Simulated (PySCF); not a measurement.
# Excited-state calculation of C$_{4}$H$_{13}$PSi$_{2}$

System: C$_{4}$H$_{13}$PSi$_{2}$.
Method: TDDFT CAM-B3LYP/def2-SVPD, vertical, gas phase, core orbitals frozen in the response (PySCF 2.14.0).

The geometry comes from this level: PBE0-D3(BJ)/def2-SVP. It belongs to a series of runs on one base structure; here: constitutional isomer.

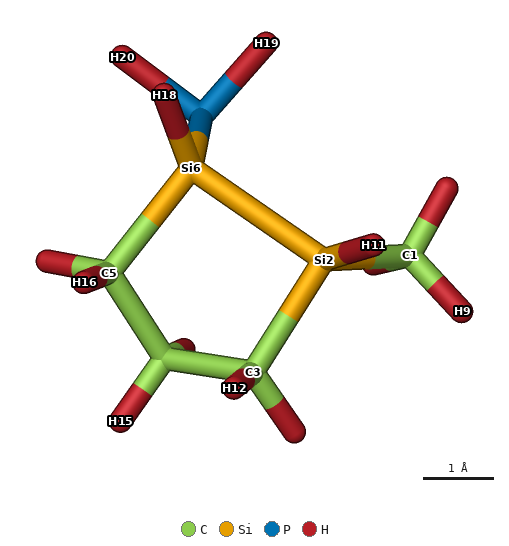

*The structure (stick view, seen at a tilt; atoms are numbered from 1 in the order of the input).*

### The input
```
{"job": {"kind": "uv", "xc": "CAM-B3LYP", "basis": "def2-SVPD", "ip": true, "dynamic": false}, "charge": 0, "multiplicity": 1}
C     -1.276810    -2.500748    -0.572364
Si    -0.933575    -1.322377     0.858346
C     -1.933867     0.297289     0.713784
C     -1.119522     1.329320    -0.081093
C      0.285982     1.521088     0.506432
Si     1.112948    -0.195042     0.630535
P      1.925177    -0.719063    -1.424247
H     -0.647035    -3.401418    -0.504095
H     -2.330892    -2.819727    -0.573002
H     -1.062807    -2.010941    -1.535179
H     -1.180367    -2.014366     2.163178
H     -2.118159     0.676882     1.734485
H     -2.923224     0.126034     0.258332
H     -1.026258     0.994152    -1.130493
H     -1.653709     2.294307    -0.121871
H      0.218721     1.942529     1.525281
H      0.881933     2.229835    -0.091014
H      2.137331    -0.272121     1.718772
H      2.428250    -1.998302    -1.034424
H      3.185764    -0.063108    -1.266821
```

The first line tells a small driver script what to run in PySCF; the rest is the geometry in Å.

Run on 1 CPU thread, shared host.

Run as:
```bash
OMP_NUM_THREADS=1 python <driver script> task.json out
```

### Log
```
coarse grid: 17280 points
cycle   1  E = -1079.9452518975  dE =  4.014e-01  |g| = 3.680e-01  |ddm| = 5.637e+00
cycle   2  E = -1079.9584863390  dE = -1.323e-02  |g| = 3.196e-01  |ddm| = 9.482e-01
cycle   3  E = -1079.9861562444  dE = -2.767e-02  |g| = 3.829e-02  |ddm| = 4.733e-01
cycle   4  E = -1079.9865888650  dE = -4.326e-04  |g| = 1.698e-02  |ddm| = 9.453e-02
cycle   5  E = -1079.9866713298  dE = -8.246e-05  |g| = 3.040e-03  |ddm| = 3.224e-02
cycle   6  E = -1079.9866744485  dE = -3.119e-06  |g| = 7.444e-04  |ddm| = 6.928e-03
final grid: 150448 points
cycle   7  E = -1080.1314960270  dE = -2.934e-05  |g| = 3.103e-03  |ddm| = 6.924e-02
cycle   8  E = -1080.1314963267  dE = -2.997e-07  |g| = 3.023e-03  |ddm| = 1.024e-02
cycle   9  E = -1080.1314987439  dE = -2.417e-06  |g| = 1.638e-04  |ddm| = 3.914e-03
cycle  10  E = -1080.1314987517  dE = -7.749e-09  |g| = 1.126e-04  |ddm| = 7.159e-04
cycle  11  E = -1080.1314987555  dE = -3.786e-09  |g| = 1.849e-05  |ddm| = 1.982e-04
cycle  12  E = -1080.1314987556  dE = -1.380e-10  |g| = 5.273e-06  |ddm| = 4.424e-05
```

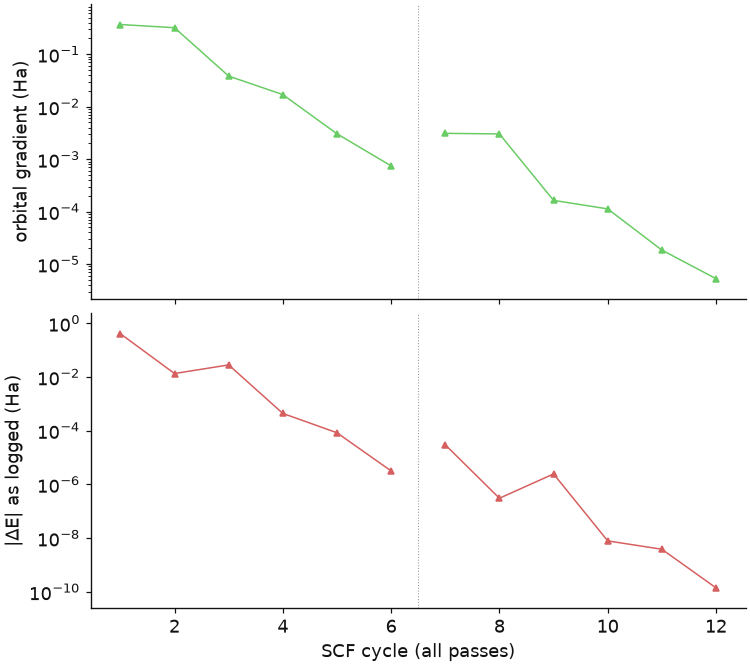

*Convergence of the self-consistent field: orbital gradient and size of the energy change against the SCF cycle. The dotted line marks the change from a coarse to the final integration grid.*

The first 6 cycles use a coarse grid, the final grid takes over at cycle 7, and the field converges after 12 cycles in all.

```
converged SCF energy = -1080.1314987556

Static polarisability (au): isotropic 128.737, principal 115.024 129.010 142.178

Singlet excitations
state   eV       nm        f      main configurations
  1   6.1554    201.4   0.07546   H->L 0.70
  2   6.3697    194.6   0.00133   H-1->L 0.63
  3   6.4890    191.1   0.03768   H->L+1 0.49, H-1->L 0.13, H->L 0.11
  4   6.5366    189.7   0.02803   H->L+2 0.42, H->L+1 0.17, H-1->L+1 0.15
  5   6.8882    180.0   0.03910   H-1->L+1 0.55, H->L+2 0.15
  6   6.9590    178.2   0.15639   H->L+4 0.31, H->L+2 0.14, H-1->L+4 0.11
  7   7.1241    174.0   0.02616   H-1->L+2 0.52, H->L+3 0.11, H-1->L+3 0.09
  8   7.3178    169.4   0.10344   H->L+3 0.32, H-1->L+3 0.28, H-1->L+4 0.14
  9   7.3916    167.7   0.05477   H->L+4 0.27, H-1->L+4 0.22, H->L+3 0.17
 10   7.5267    164.7   0.02235   H->L+5 0.21, H-2->L+1 0.12, H->L+6 0.09

Triplet excitations (Tamm-Dancoff, eV): 5.4458 5.6242 5.6775 5.9612
Vertical ionisation energy (delta-SCF) = 8.9254 eV
```

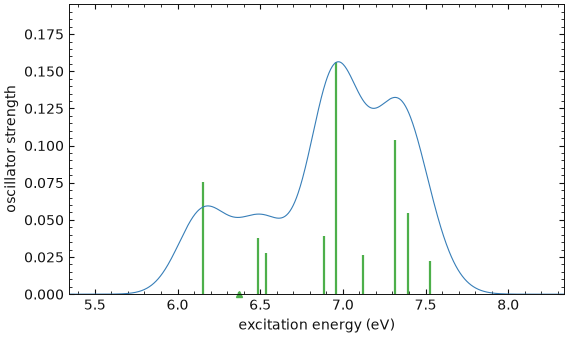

*Computed excitations as sticks (degenerate states added up, dark ones marked on the axis), with a Gaussian envelope of 0.35 eV full width at half maximum, scaled to the tallest.*

Of the 10 states the lowest lies at 6.16 eV (f = 0.075); the strongest line is at 6.96 eV, or 178 nm (f = 0.156).

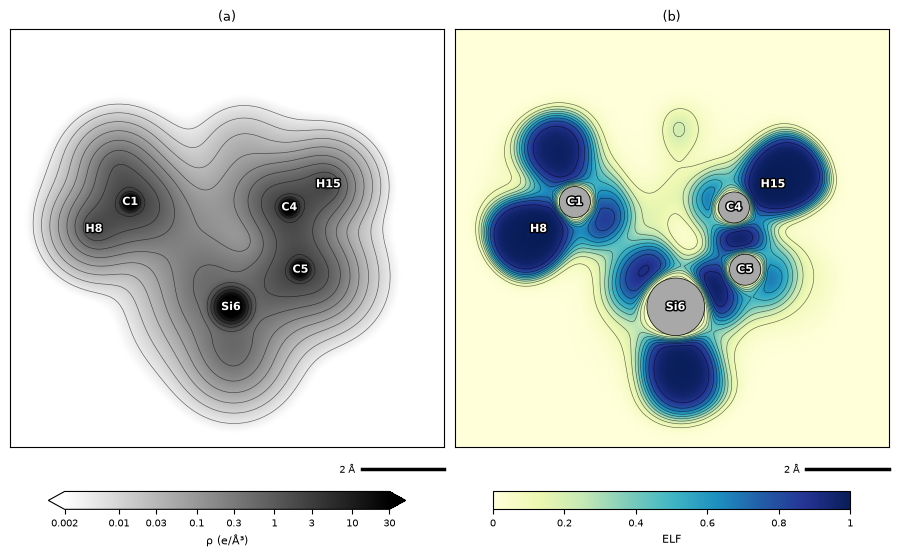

*(a) electron density; (b) electron localisation function on the plane of atoms C4, C5 and Si6. Grey discs, where drawn, cover atomic cores.*

The section cuts through C, Si and H sites. C–Si (1.91 Å): ρ is about 0.92 e/Å³ halfway; the ELF peaks at about 0.95 between the atoms, as expected for localised, shared-pair bonding.

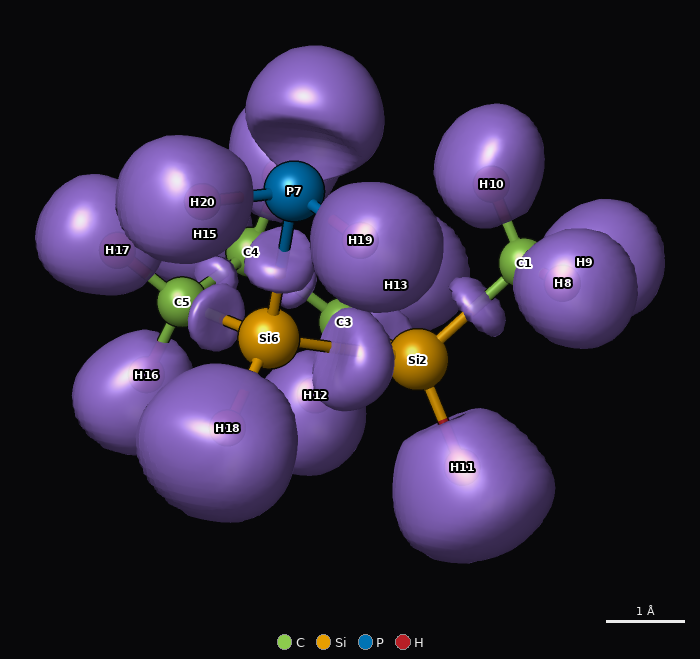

*Isosurface of the ELF at 0.9 (purple), seen from the side. Only the valence region is drawn (cores and ρ < 0.01 e/Å³ removed).*



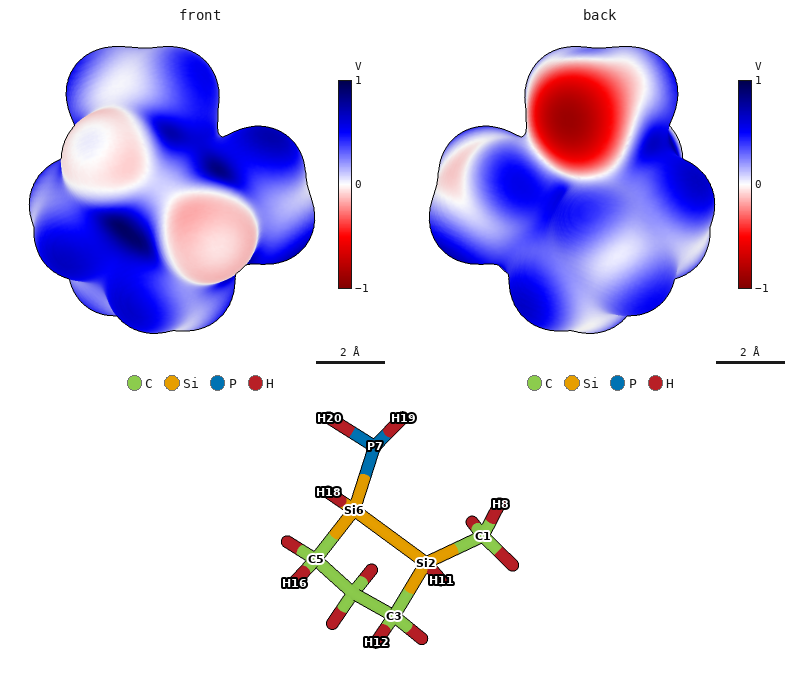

*The molecular electrostatic potential painted on the density surface at 0.002 e/bohr³, seen face on and from behind; red is negative and blue positive. The bare structure is drawn below in the same view.*

Its dipole moment is 0.68 D.

### Summary

```json
{"quantity": "outcome", "value": "converged"}
{"quantity": "total energy", "value": "−1080.131499 hartree"}
{"quantity": "HOMO", "value": "−8.34 eV"}
{"quantity": "LUMO", "value": "0.90 eV"}
{"quantity": "dipole moment", "value": "0.68 D"}
{"quantity": "mean polarisability", "value": "128.74 a.u."}
{"quantity": "vertical ionisation energy", "value": "8.93 eV"}
{"quantity": "lowest singlet excitation", "value": "6.16 eV"}
{"quantity": "wall time", "value": "12 min"}
{"quantity": "peak memory", "value": "1.3 GiB"}
```

Hardware: one thread of Intel Xeon at 2.5 GHz. The machine was shared with other jobs.
